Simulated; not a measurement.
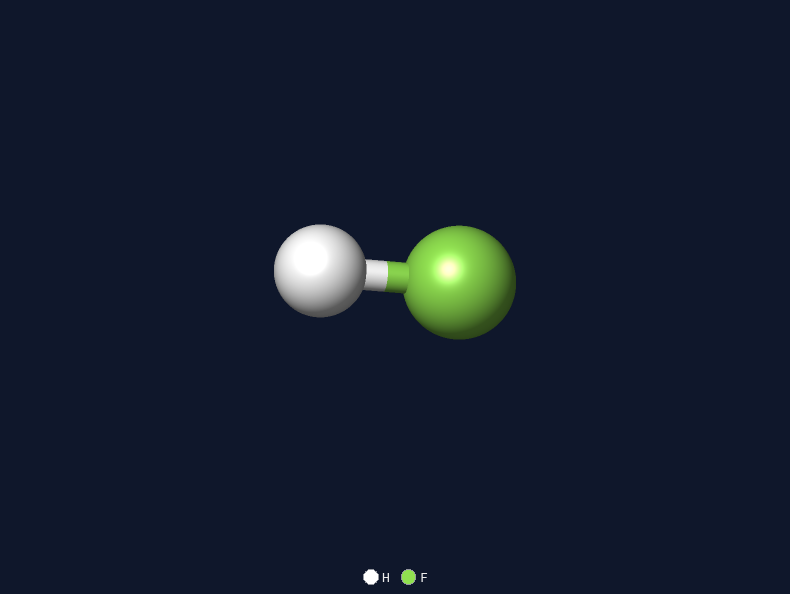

The computed structure is the end point of a PBE0-D4/def2-TZVP optimisation. Method: RKS PBE0-D4/def2-TZVP.

Question: Give the dipole moment at this level.

Answer: 1.93 D.

Question: Give the harmonic zero-point energy at this level.

Answer: 24.8 kJ/mol.

A run of the PBE0-D4/def2-TZVP vibrational analysis behind this (2 atoms in its input) took 0.6 s on 8 threads of Arm Neoverse V2. The host was shared, so the time is rough. The program was a development build.
